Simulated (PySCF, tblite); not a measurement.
# C₅H₄O₂S: deprotonation

Wanted: deprotonation for C₅H₄O₂S (`CC(=S)C#CC(=O)O`).

Programs: tblite 0.8.0 and PySCF 2.14.0, with routines of our own; each step states its level. All values are computed. Atoms count from 0.

### 1 The starting structure

12 atoms, charge 0, multiplicity 1; geometry from: start built from the parent or by distance geometry.

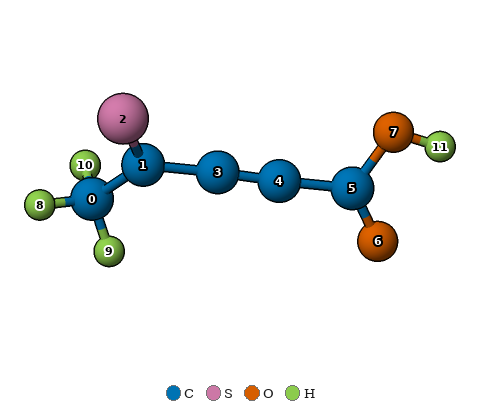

The starting geometry (carbon blue, sulfur pink, oxygen orange, hydrogen green).

### 2 Optimising the geometry with GFN2-xTB

Job settings and geometry (Å):

```
{"job": {"kind": "relax", "xc": "GFN2-xTB", "basis": "xTB"}, "charge": 0, "multiplicity": 1}
C     -2.376100    -0.739400     0.010200
C     -1.548900     0.505100     0.005900
S     -2.114800     2.038300    -0.088900
C     -0.110400     0.356600     0.075600
C      1.081100     0.197100     0.166900
C      2.495200     0.029500     0.223000
O      3.040700    -0.850500     0.862400
O      3.217000     0.945700    -0.468400
H     -3.419700    -0.516100     0.283900
H     -2.009400    -1.471600     0.729900
H     -2.382400    -1.177100    -0.993700
H      4.130000     0.681100    -0.314700
```

Command:

```sh
$ OMP_NUM_THREADS=1 python redox_run.py task.json out
```

One launch serves the whole session: the jobs run in the order shown.

The log of the run:

```text
step      E/eV     max force
  0    -654.01266    1.883
  1    -654.04686    2.238
  2    -654.07888    1.098
  3    -654.09373    0.734
  4    -654.10586    0.286
  5    -654.11800    0.379
  6    -654.12464    0.279
  7    -654.12830    0.149
  8    -654.12991    0.083
  9    -654.13061    0.064
 10    -654.13112    0.049
 11    -654.13146    0.048
 12    -654.13164    0.033
 13    -654.13174    0.028
 14    -654.13182    0.028
 15    -654.13193    0.036
 16    -654.13206    0.034
 17    -654.13220    0.038
 18    -654.13237    0.038
 19    -654.13261    0.050
 20    -654.13297    0.056
 21    -654.13343    0.074
 22    -654.13390    0.069
 23    -654.13423    0.044
 24    -654.13446    0.042
 25    -654.13462    0.036
 26    -654.13475    0.035
 27    -654.13486    0.029
 28    -654.13497    0.034
 29    -654.13509    0.034
 30    -654.13525    0.046
 31    -654.13545    0.060
 32    -654.13575    0.062
 33    -654.13614    0.054
 34    -654.13649    0.049
 35    -654.13673    0.048
 36    -654.13695    0.048
 37    -654.13717    0.042
 38    -654.13739    0.045
 39    -654.13762    0.052
 40    -654.13784    0.034
 41    -654.13805    0.058
 42    -654.13828    0.040
 43    -654.13850    0.029
 44    -654.13867    0.035
 45    -654.13895    0.052
 46    -654.13941    0.083
 47    -654.13998    0.078
 48    -654.14041    0.078
 49    -654.14075    0.048
 50    -654.14092    0.041
 51    -654.14108    0.036
 52    -654.14127    0.038
 53    -654.14154    0.048
 54    -654.14185    0.051
 55    -654.14224    0.049
 56    -654.14276    0.051
 57    -654.14317    0.050
 58    -654.14291    0.142
 59    -654.14365    0.051
 60    -654.14384    0.043
 61    -654.14429    0.062
 62    -654.14457    0.037
 63    -654.14482    0.033
 64    -654.14489    0.015
 65    -654.14491    0.014
 66    -654.14494    0.013
 67    -654.14498    0.011
 68    -654.14501    0.010
 69    -654.14503    0.010
 70    -654.14504    0.009
```

The steps of the relaxation: (not every step is listed)

| step | energy from step 0 (eV) | largest force (eV/Å) |
| --- | --- | --- |
| 0 | 0.0000 | 1.8830 |
| 1 | -0.0342 | 2.2382 |
| 2 | -0.0662 | 1.0980 |
| 3 | -0.0811 | 0.7344 |
| 4 | -0.0932 | 0.2856 |
| 5 | -0.1053 | 0.3793 |
| 6 | -0.1120 | 0.2792 |
| 7 | -0.1156 | 0.1486 |
| 8 | -0.1173 | 0.0833 |
| 13 | -0.1191 | 0.0277 |
| 18 | -0.1197 | 0.0380 |
| 23 | -0.1216 | 0.0437 |
| 28 | -0.1223 | 0.0342 |
| 33 | -0.1235 | 0.0541 |
| 38 | -0.1247 | 0.0454 |
| 43 | -0.1258 | 0.0294 |
| 48 | -0.1277 | 0.0783 |
| 53 | -0.1289 | 0.0475 |
| 58 | -0.1303 | 0.1424 |
| 63 | -0.1322 | 0.0327 |
| 65 | -0.1322 | 0.0142 |
| 66 | -0.1323 | 0.0133 |
| 67 | -0.1323 | 0.0112 |
| 68 | -0.1323 | 0.0103 |
| 69 | -0.1324 | 0.0103 |
| 70 | -0.1324 | 0.0089 |

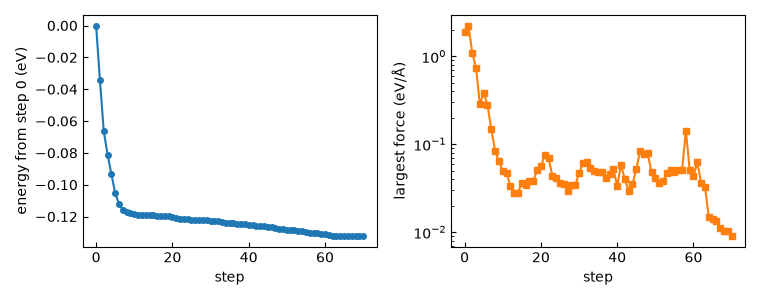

Energy and force, step by step.

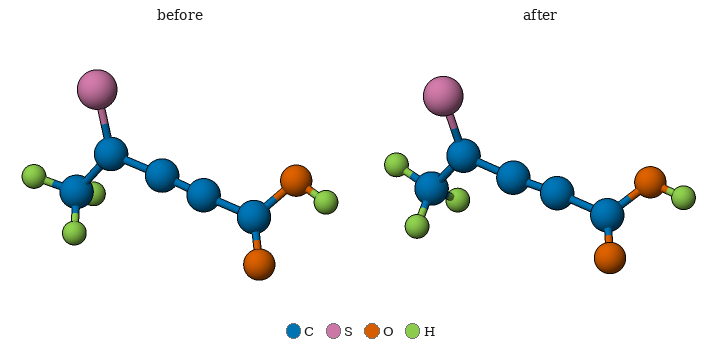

The geometry before (left) and after (right).

Close pairs (by a distance rule), those that changed most:

| bond | before (Å) | after (Å) | change (Å) |
| --- | --- | --- | --- |
| C1–C3 | 1.448 | 1.400 | -0.048 |
| C5–O7 | 1.356 | 1.337 | -0.019 |
| C0–H8 | 1.102 | 1.087 | -0.015 |
| C5–O6 | 1.217 | 1.202 | -0.015 |
| C4–C5 | 1.425 | 1.439 | +0.014 |
| O7–H11 | 0.963 | 0.970 | +0.007 |
| C0–C1 | 1.494 | 1.488 | -0.006 |
| C3–C4 | 1.206 | 1.211 | +0.006 |

The final coordinates are the input of the step that follows.

### 3 Infrared spectrum with GFN2-xTB

Job settings and geometry (Å):

```
{"job": {"kind": "ir", "xc": "GFN2-xTB", "basis": "xTB"}, "charge": 0, "multiplicity": 1}
C     -2.379839    -0.722159    -0.070598
C     -1.516209     0.473241     0.128088
S     -2.103490     1.985593     0.335382
C     -0.129339     0.283851     0.155831
C      1.079760     0.212676     0.172040
C      2.506976     0.058931     0.268682
O      3.056267    -0.623703     1.092048
O      3.145730     0.766445    -0.668167
H     -3.418638    -0.421955    -0.179669
H     -2.284574    -1.387963     0.788695
H     -2.059404    -1.278958    -0.951017
H      4.105156     0.652630    -0.579239
```

The log of the run:

```text
mode    cm-1     km/mol
  1      18.2      5.19
  2      66.6      5.16
  3      82.2      0.28
  4      93.1      1.06
  5     170.3      1.10
  6     222.7      2.69
  7     267.1      0.24
  8     446.4     24.28
  9     476.3     12.15
 10     487.0      3.55
 11     553.3      3.41
 12     600.1    100.17
 13     660.7     48.07
 14     703.4    129.95
 15     857.4      7.10
 16     975.7     10.56
 17    1006.7      9.89
 18    1118.7    354.63
 19    1203.5     69.72
 20    1212.6     64.66
 21    1310.0    279.46
 22    1374.6     26.64
 23    1440.3      8.20
 24    1448.3      5.87
 25    1759.0    556.82
 26    2265.3     56.44
 27    2991.9      2.22
 28    3013.4      1.47
 29    3056.9      8.19
 30    3448.4     58.69
ZPE 199.357  H(298)-E 226.020  G(298)-E 107.545 kJ/mol  S 397.37 J/(mol K)
```

The strongest bands and the atoms that carry them (share of the mass-weighted mode):

| cm⁻¹ | km/mol | atoms |
| --- | --- | --- |
| 600 | 100.2 | H11 77 %, C5 11 % |
| 703 | 129.9 | C5 65 %, H11 11 % |
| 1119 | 354.6 | H11 37 %, O7 37 %, C5 15 % |
| 1204 | 69.7 | C1 62 %, C0 13 % |
| 1213 | 64.7 | C1 31 %, C5 24 %, H11 22 % |
| 1310 | 279.5 | C1 36 %, C5 24 %, C4 14 %, C3 12 % |
| 1759 | 556.8 | C5 62 %, O6 36 % |
| 3448 | 58.7 | H11 94 % |

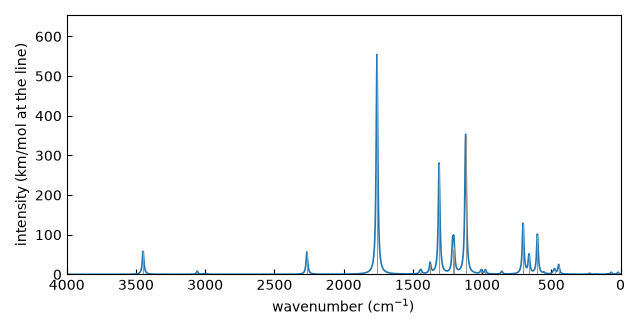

The infrared spectrum from these modes, unscaled. Lines are broadened to a width of 14 cm⁻¹ (Lorentzian).

### 4 Optimising the geometry at PBE0-D3(BJ)/def2-SVP

The job, as its differences from that of step 3:

```diff
@@ -1,2 +1,2 @@
-{"job": {"kind": "ir", "xc": "GFN2-xTB", "basis": "xTB"}, "charge": 0, "multiplicity": 1}
+{"job": {"xc": "PBE0", "basis": "def2-SVP", "d3": "d3bj", "grid": 1, "kind": "geom"}, "charge": 0, "multiplicity": 1}
 C     -2.379839    -0.722159    -0.070598
```

The log of the run:

```text
step   0  E = -740.61036519  max force = 0.015115
step   1  E = -740.61214878  max force = 0.003420
step   2  E = -740.61219650  max force = 0.002023
step   3  E = -740.61224735  max force = 0.000937
step   4  E = -740.61227435  max force = 0.001550
step   5  E = -740.61230474  max force = 0.000852
step   6  E = -740.61232395  max force = 0.000343
step   7  E = -740.61233734  max force = 0.000462
step   8  E = -740.61234731  max force = 0.000434
optimisation converged
```

It took 2.8 min on 1 thread of Intel Xeon at 2.50GHz, shared host; peak memory 0.52 GiB.

Relaxation path:

| step | energy from step 0 (eV) | largest force component (eV/Å) |
| --- | --- | --- |
| 0 | 0.0000 | 0.7772 |
| 1 | -0.0485 | 0.1759 |
| 2 | -0.0498 | 0.1040 |
| 3 | -0.0512 | 0.0482 |
| 4 | -0.0520 | 0.0797 |
| 5 | -0.0528 | 0.0438 |
| 6 | -0.0533 | 0.0176 |
| 7 | -0.0537 | 0.0238 |
| 8 | -0.0539 | 0.0223 |

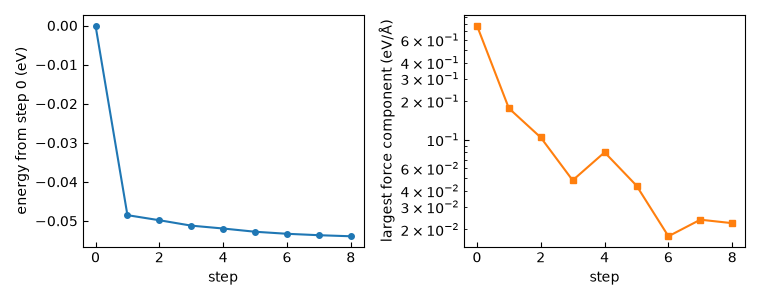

Energy and force, step by step.

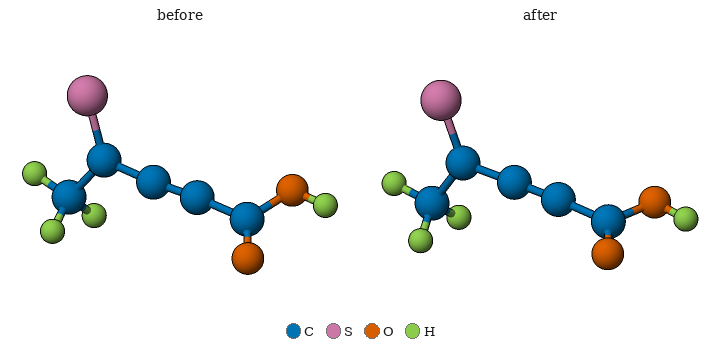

The geometry before (left) and after (right).

Close pairs (by a distance rule), those that changed most:

| bond | before (Å) | after (Å) | change (Å) |
| --- | --- | --- | --- |
| C1–C3 | 1.400 | 1.422 | +0.022 |
| C0–H10 | 1.090 | 1.102 | +0.012 |
| C0–H9 | 1.091 | 1.103 | +0.012 |
| C0–H8 | 1.087 | 1.097 | +0.010 |
| C4–C5 | 1.439 | 1.449 | +0.010 |
| C0–C1 | 1.488 | 1.497 | +0.009 |
| C3–C4 | 1.211 | 1.218 | +0.007 |
| C5–O7 | 1.337 | 1.333 | -0.003 |

The end geometry stands in the next job.

| at the end point | value |
| --- | --- |
| point group (found at 0.08 Å tolerance) | C1 |
| rotational constants (GHz, main isotopes) | 3.990, 0.676, 0.635 |
| dipole moment (D) | 2.27 |

### 5 Single point (C₅H₄O₂S): B3LYP-D3(BJ)/ma-def2-SVP

Geometry: PBE0-D3(BJ)/def2-SVP.

Job settings and geometry (Å):

```
{"job": {"kind": "sp", "xc": "B3LYP", "basis": "ma-def2-SVP", "d3": "d3bj", "grid": 2}, "charge": 0, "multiplicity": 1}
C     -2.332151    -0.738708    -0.078446
C     -1.563527     0.522399     0.168841
S     -2.251802     1.978224     0.440793
C     -0.146199     0.405603     0.174236
C      1.066510     0.288254     0.173741
C      2.502052     0.122566     0.273452
O      3.050026    -0.355945     1.230360
O      3.135118     0.561443    -0.814661
H     -3.408081    -0.527436    -0.105241
H     -2.117033    -1.468472     0.719859
H     -2.015239    -1.201149    -1.027403
H      4.082073     0.411653    -0.662553
```

The log of the run:

```text
coarse grid: 11712 points
cycle   1  E = -740.8837039971  dE =  1.365e+00  |g| = 9.658e-01  |ddm| = 1.819e+01
cycle   2  E = -740.2263534425  dE =  6.574e-01  |g| = 2.016e+00  |ddm| = 7.402e+00
cycle   3  E = -741.0349296979  dE = -8.086e-01  |g| = 4.258e-01  |ddm| = 5.055e+00
cycle   4  E = -741.0718131079  dE = -3.688e-02  |g| = 1.137e-01  |ddm| = 1.482e+00
cycle   5  E = -741.0737339599  dE = -1.921e-03  |g| = 4.743e-02  |ddm| = 2.924e-01
cycle   6  E = -741.0741668442  dE = -4.329e-04  |g| = 2.177e-02  |ddm| = 1.714e-01
cycle   7  E = -741.0742956825  dE = -1.288e-04  |g| = 5.191e-03  |ddm| = 5.857e-02
cycle   8  E = -741.0743007938  dE = -5.111e-06  |g| = 2.043e-03  |ddm| = 1.457e-02
final grid: 111696 points
cycle   9  E = -741.1844323003  dE = -1.629e-05  |g| = 7.639e-03  |ddm| = 1.275e-01
cycle  10  E = -741.1843590135  dE =  7.329e-05  |g| = 1.775e-02  |ddm| = 6.525e-02
cycle  11  E = -741.1844479758  dE = -8.896e-05  |g| = 1.659e-03  |ddm| = 4.759e-02
cycle  12  E = -741.1844485992  dE = -6.234e-07  |g| = 4.021e-04  |ddm| = 3.167e-03
cycle  13  E = -741.1844486353  dE = -3.610e-08  |g| = 1.944e-04  |ddm| = 1.654e-03
cycle  14  E = -741.1844486451  dE = -9.779e-09  |g| = 5.152e-05  |ddm| = 5.363e-04
converged SCF energy = -741.1844486451
```

It took 23 s on 1 thread of Intel Xeon at 2.50GHz, shared host; peak memory 0.61 GiB.

### 6 Optimising the geometry with GFN2-xTB

This step treats C5H3O2S−, `CC(=S)C#CC(=O)[O-]`.

Job settings and geometry (Å):

```
{"job": {"kind": "relax", "xc": "GFN2-xTB", "basis": "xTB"}, "charge": -1, "multiplicity": 1}
C     -2.315900    -0.744800    -0.083700
C     -1.574300     0.531100     0.145800
S     -2.234400     1.970600     0.444000
C     -0.148700     0.420200     0.153600
C      1.063300     0.284400     0.185100
C      2.491100     0.120800     0.264700
O      3.050400    -0.350100     1.219400
O      3.146600     0.570500    -0.809600
H     -3.399100    -0.534300    -0.106500
H     -2.126400    -1.471200     0.725200
H     -2.022200    -1.205100    -1.034300
```

The log of the run:

```text
step      E/eV     max force
  0    -646.54878    5.604
  1    -646.86957    3.453
  2    -646.96334    0.808
  3    -646.97988    0.404
  4    -646.98863    0.626
  5    -646.98964    0.623
  6    -646.99278    0.155
  7    -646.99438    0.128
  8    -646.99602    0.174
  9    -646.99668    0.112
 10    -646.99742    0.090
 11    -646.99809    0.131
 12    -646.99874    0.124
 13    -646.99927    0.095
 14    -646.99994    0.092
 15    -647.00097    0.177
 16    -647.00252    0.232
 17    -647.00436    0.239
 18    -647.00640    0.163
 19    -647.00866    0.153
 20    -647.01167    0.270
 21    -647.01696    0.338
 22    -647.02416    0.368
 23    -647.03272    0.307
 24    -647.03707    0.398
 25    -647.03371    0.549
 26    -647.04257    0.128
 27    -647.04368    0.129
 28    -647.05041    0.180
 29    -647.05204    0.196
 30    -647.05474    0.124
 31    -647.05624    0.134
 32    -647.05847    0.139
 33    -647.06109    0.230
 34    -647.06374    0.232
 35    -647.06543    0.139
 36    -647.06679    0.129
 37    -647.06793    0.138
 38    -647.06908    0.107
 39    -647.06961    0.066
 40    -647.06987    0.037
 41    -647.07003    0.044
 42    -647.07019    0.060
 43    -647.07036    0.065
 44    -647.07056    0.045
 45    -647.07078    0.058
 46    -647.07105    0.064
 47    -647.07131    0.066
 48    -647.07149    0.042
 49    -647.07159    0.024
 50    -647.07166    0.027
 51    -647.07174    0.033
 52    -647.07184    0.041
 53    -647.07195    0.036
 54    -647.07203    0.027
 55    -647.07209    0.022
 56    -647.07213    0.025
 57    -647.07219    0.032
 58    -647.07229    0.046
 59    -647.07244    0.052
 60    -647.07266    0.048
 61    -647.07290    0.040
 62    -647.07312    0.044
 63    -647.07333    0.051
 64    -647.07351    0.050
 65    -647.07362    0.029
 66    -647.07365    0.021
 67    -647.07367    0.012
 68    -647.07367    0.007
```

The steps of the relaxation: (not every step is listed)

| step | energy from step 0 (eV) | largest force (eV/Å) |
| --- | --- | --- |
| 0 | 0.0000 | 5.6041 |
| 1 | -0.3208 | 3.4533 |
| 2 | -0.4146 | 0.8078 |
| 3 | -0.4311 | 0.4040 |
| 4 | -0.4398 | 0.6261 |
| 5 | -0.4409 | 0.6232 |
| 6 | -0.4440 | 0.1549 |
| 7 | -0.4456 | 0.1281 |
| 8 | -0.4472 | 0.1736 |
| 13 | -0.4505 | 0.0949 |
| 18 | -0.4576 | 0.1633 |
| 23 | -0.4839 | 0.3071 |
| 28 | -0.5016 | 0.1805 |
| 33 | -0.5123 | 0.2302 |
| 38 | -0.5203 | 0.1073 |
| 43 | -0.5216 | 0.0646 |
| 48 | -0.5227 | 0.0415 |
| 53 | -0.5232 | 0.0356 |
| 58 | -0.5235 | 0.0456 |
| 63 | -0.5246 | 0.0507 |
| 64 | -0.5247 | 0.0503 |
| 65 | -0.5248 | 0.0291 |
| 66 | -0.5249 | 0.0206 |
| 67 | -0.5249 | 0.0120 |
| 68 | -0.5249 | 0.0067 |

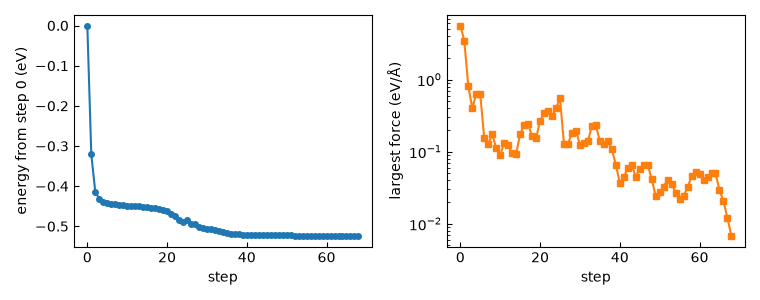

Energy and force, step by step.

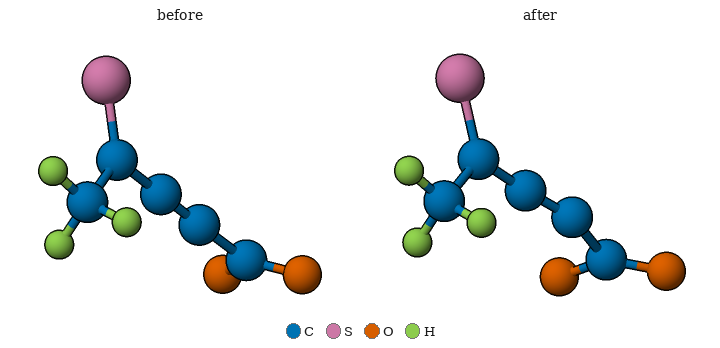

Before and after, at one scale.

Distances of close pairs at the start and the end, largest changes first:

| bond | before (Å) | after (Å) | change (Å) |
| --- | --- | --- | --- |
| C5–O7 | 1.336 | 1.244 | -0.092 |
| C4–C5 | 1.439 | 1.507 | +0.067 |
| C1–C3 | 1.430 | 1.378 | -0.052 |
| C1–S2 | 1.611 | 1.657 | +0.046 |
| C0–H8 | 1.104 | 1.088 | -0.015 |
| C5–O6 | 1.203 | 1.217 | +0.014 |
| C0–H9 | 1.104 | 1.091 | -0.013 |
| C0–C1 | 1.494 | 1.502 | +0.008 |

The end geometry stands in the next job.

### 7 Harmonic vibrations with GFN2-xTB

Job settings and geometry (Å):

```
{"job": {"kind": "ir", "xc": "GFN2-xTB", "basis": "xTB"}, "charge": -1, "multiplicity": 1}
C     -2.274693    -0.714196    -0.145367
C     -1.502923     0.533893     0.174926
S     -2.299251     1.971682     0.385710
C     -0.137744     0.407467     0.309745
C      1.051588     0.260432     0.561358
C      2.524334     0.101586     0.285183
O      3.338138    -0.138124     1.157720
O      2.604380     0.257284    -0.946736
H     -3.338995    -0.494890    -0.203786
H     -2.099685    -1.469233     0.622267
H     -1.934628    -1.123780    -1.097417
```

The log of the run:

```text
mode    cm-1     km/mol
  1      49.5      2.06
  2      60.2      0.35
  3      72.3      5.94
  4      83.4      5.68
  5     174.0      1.10
  6     220.3     55.18
  7     282.7      9.04
  8     444.2     14.03
  9     475.4     33.32
 10     493.2     41.29
 11     507.9     34.58
 12     699.2     89.76
 13     704.1    122.51
 14     817.6     40.48
 15     986.0     13.51
 16     999.5     26.68
 17    1156.4     83.03
 18    1257.4    565.27
 19    1317.6     72.41
 20    1377.5      5.27
 21    1466.9      2.13
 22    1471.6      1.01
 23    1817.2   1163.19
 24    2158.1    178.05
 25    2984.8     22.16
 26    2998.1     13.50
 27    3029.1     25.59
ZPE 168.100  H(298)-E 194.234  G(298)-E 77.497 kJ/mol  S 391.54 J/(mol K)
```

Which atoms move in the most intense modes:

| cm⁻¹ | km/mol | atoms |
| --- | --- | --- |
| 220 | 55.2 | C3 36 %, O7 28 %, C1 12 % |
| 699 | 89.8 | C5 58 %, O6 11 % |
| 704 | 122.5 | C5 42 %, O6 13 %, O7 12 %, C0 11 % |
| 1156 | 83.0 | C1 68 %, C0 16 % |
| 1257 | 565.3 | O7 39 %, C5 29 %, O6 25 % |
| 1318 | 72.4 | C1 60 %, C4 16 % |
| 1817 | 1163.2 | C5 67 %, O6 21 %, O7 11 % |
| 2158 | 178.1 | C3 54 %, C4 43 % |

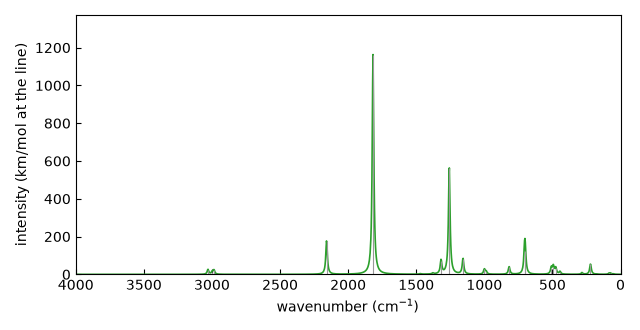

The infrared spectrum from these modes, unscaled. Lines are broadened to a width of 14 cm⁻¹ (Lorentzian).

(Part 1 of 3 ends here.)
